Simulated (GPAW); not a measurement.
# 1T-NiO2 monolayer in an electric field, part 2 of 2

How does 1T-NiO2 monolayer screen a perpendicular field?

GPAW 26.7.0; GPAW, PAW setups; layer in a repeated cell with vacuum, relaxation of atoms and in-plane cell (the session's first sound run).

So far. Step 8 (Field on): The dipole is now 0.0116 e Å, against 3.9e-4 in the run without a field.

## (9) In a field

Level of this step: GPAW, PAW setups; slab in vacuum (GPAW).

The input, run.py:

```python
import json
import numpy as np
from ase import Atoms
from gpaw import GPAW, PW
from gpaw.external import ConstantElectricField

slab = Atoms(
    ['O', 'Ni', 'O'],
    positions=[
        [1.39939, 0.80794, 7.00000],
        [-0.00000, -0.00000, 7.96872],
        [-0.00000, 1.61588, 8.93744]],
    cell=[[2.79879, -0.0, 0.0], [-1.39939, 2.42382, 0.0], [0.0, 0.0, 15.9374]],
    pbc=[True, True, False])

slab.calc = GPAW(mode=PW(500), xc='PBE', kpts={'size': (12, 12, 1), 'gamma': True},
                 occupations={'name': 'fermi-dirac', 'width': 0.05}, nbands='160%',
                 convergence={'density': 1e-05}, maxiter=200,
                 poissonsolver={'dipolelayer': 'xy'},
                 external=ConstantElectricField(0.2, [0, 0, 1]),
                 symmetry={'tolerance': 1e-3}, txt='slab.txt')
result = {}
energy = slab.get_potential_energy()
fermi = slab.calc.get_fermi_level()
v = slab.calc.get_electrostatic_potential().mean((0, 1)) - fermi
n = slab.calc.get_pseudo_density().mean((0, 1))
L = slab.cell[2, 2]
z = np.arange(len(v)) * L / len(v)
low, high = slab.positions[:, 2].min(), slab.positions[:, 2].max()
below, above = np.interp([low - 4.8, high + 4.8], z, v)
slopes = [np.interp(x, z, np.gradient(v, z)) for x in (low - 4.8, high + 4.8)]
eps = np.array([[slab.calc.get_eigenvalues(k, s) for k in range(len(slab.calc.get_ibz_k_points()))]
                for s in range(slab.calc.get_number_of_spins())]) - fermi
top, bottom = eps[eps < 0].max(), eps[eps > 0].min()
dipole = slab.get_dipole_moment()[2]
print(f'energy {energy:.4f} eV, Fermi level {fermi:.4f} eV, dipole {dipole:.5f} e A')
print(f'potential 4.8 A off the faces, from the Fermi level: lower {below:.4f} eV, upper {above:.4f} eV')
print(f'slope of the potential there: lower {slopes[0]:.5f}, upper {slopes[1]:.5f} eV/A')
print(f'nearest levels on the mesh: {top:.4f} and {bottom:.4f} eV')
print('magnetic moment', round(slab.get_magnetic_moment(), 3))
result.update(energy=energy, fermi=fermi, dipole=dipole, below=below, above=above, slopes=slopes, edges=[top, bottom],
              z=z.tolist(), v=v.tolist(), n=n.tolist(), positions=slab.positions.tolist(),
              forces=slab.get_forces(apply_constraint=False).tolist(), moments=slab.get_magnetic_moments().tolist())
json.dump(result, open('result.json', 'w'))
```

Run with:

```sh
$ OMP_NUM_THREADS=1 OPENBLAS_NUM_THREADS=1 python run.py
```

Log:

```text
energy -18.7769 eV, Fermi level -4.2443 eV, dipole 0.02326 e A
potential 4.8 A off the faces, from the Fermi level: lower 7.7805 eV, upper 7.1601 eV
slope of the potential there: lower -0.00217, upper 0.00217 eV/A
nearest levels on the mesh: -0.6922 and 0.6660 eV
magnetic moment 0.0
```

The job ended after 67 s (1 thread of Arm Neoverse V2, shared host; peak memory 0.28 GiB).

Table of electrostatic potential energy of an electron (without an applied field's), less the Fermi level, planar mean by z:

```tsv
z (Å)	electrostatic potential energy of an electron (without an applied field's), less the Fermi level, planar mean (eV)
0	7.47
1	7.78
2	7.78
3	7.78
4	7.78
5	7.76
6	7.05
7	-11.8
8	-15.4
9	-11.2
10	6.62
11	7.14
12	7.16
13	7.16
14	7.16
15	7.16
```

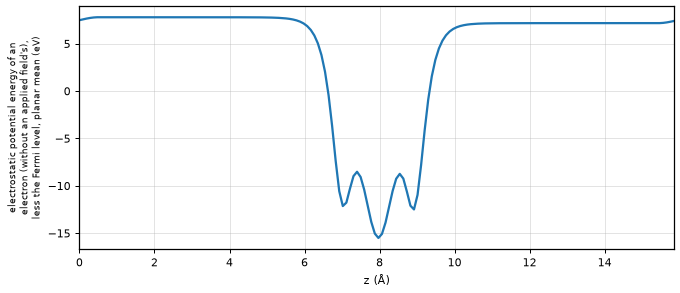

Electrostatic potential energy of an electron (without an applied field's), less the Fermi level, planar mean against z.

The dipole is now 0.0233 e Å, against 3.9e-4 in the run without a field.

## (10) Field on

Changes to run.py since step 9:

```diff
@@ -19,3 +19,3 @@
                  poissonsolver={'dipolelayer': 'xy'},
-                 external=ConstantElectricField(0.2, [0, 0, 1]),
+                 external=ConstantElectricField(0.3, [0, 0, 1]),
                  symmetry={'tolerance': 1e-3}, txt='slab.txt')
```

Log:

```text
energy -18.7798 eV, Fermi level -4.2453 eV, dipole 0.03489 e A
potential 4.8 A off the faces, from the Fermi level: lower 7.9370 eV, upper 7.0063 eV
slope of the potential there: lower -0.00218, upper 0.00217 eV/A
nearest levels on the mesh: -0.6920 and 0.6659 eV
magnetic moment 0.0
```

Elapsed: 65 s, on 1 thread; peak memory 0.28 GiB.

The dipole is now 0.0349 e Å, against 3.9e-4 in the run without a field.

## (11) The series

The members are put on one axis.

This step: induced dipole against applied field (GPAW 26.7.0).

Table of dipole along the normal by field:

```tsv
field (V/Å)	dipole along the normal (e·Å)
-0.200	-0.0233
-0.100	-0.0116
-0.050	-0.00581
0.000	3.9e-4
0.050	0.00581
0.100	0.0116
0.200	0.0233
0.300	0.0349
```

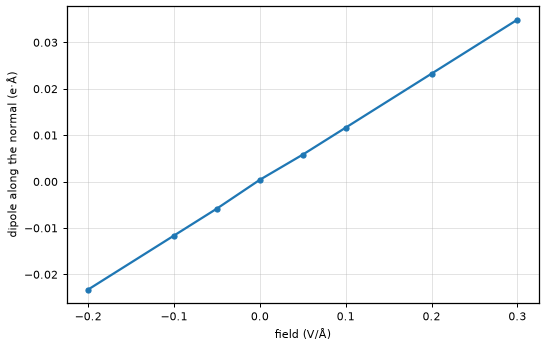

Dipole along the normal, plotted against field.

## (12) Results

```
work function, upper and lower face (Fermi level placed in the gap by the smearing) : 7.465 and 7.474 eV
ionisation energy from the upper face (highest filled level on the mesh)            : 8.16 eV
electron affinity from the upper face (lowest empty Kohn-Sham level on the mesh)    : 6.80 eV
dipole along the normal                                                             : 3.9e-4 e Å, near the numerical noise
induced dipole per field                                                            : 0.116 e Å per V/Å
out-of-plane polarisability per area, α/(ε0 A)                                      : 3.10 Å
```

**Reading.** The field induces 0.116 e Å per V/Å, a polarisable thickness α/(ε0 A) of 3.10 Å beside 1.94 Å between the outermost nuclei. A perfect conductor would give the distance between its two image planes; a dielectric of thickness t gives t(1 - 1/ε). The levels nearest the Fermi level on the mesh lie 1.36 eV apart, so the slab is gapped there: the smearing puts the Fermi level inside the gap, and from either face the ionisation energy is the work function plus 0.69 eV. Both are Kohn-Sham levels on the mesh, and semilocal gaps are too small, so the affinity tends to come out too large and the ionisation energy too small. The induced dipole is linear in the field over this range. The starting lattice was a guess from atomic radii; the relaxation moved it by 8 %. The small printed dipole stands for a step of -10 meV from the lower to the upper face, and the probes find -8.3 meV; values this small are near the numerical noise of both. The runs had no spin polarisation, so a magnetic state, which thin layers of d-metal atoms can have, wasn't tested. The layer's cell and atoms come from the relaxation; spin-orbit coupling and temperature are left out.

[Logs are printed without paths, hosts, clocks, repeated set-up lines and the standing remarks that a program may print on its own settings, such as how far it seeks lower states.]

[Hosts, paths, dates, database ids (printed as entryN), source tags and the programs' standing remarks are cut or masked in the printed files.]
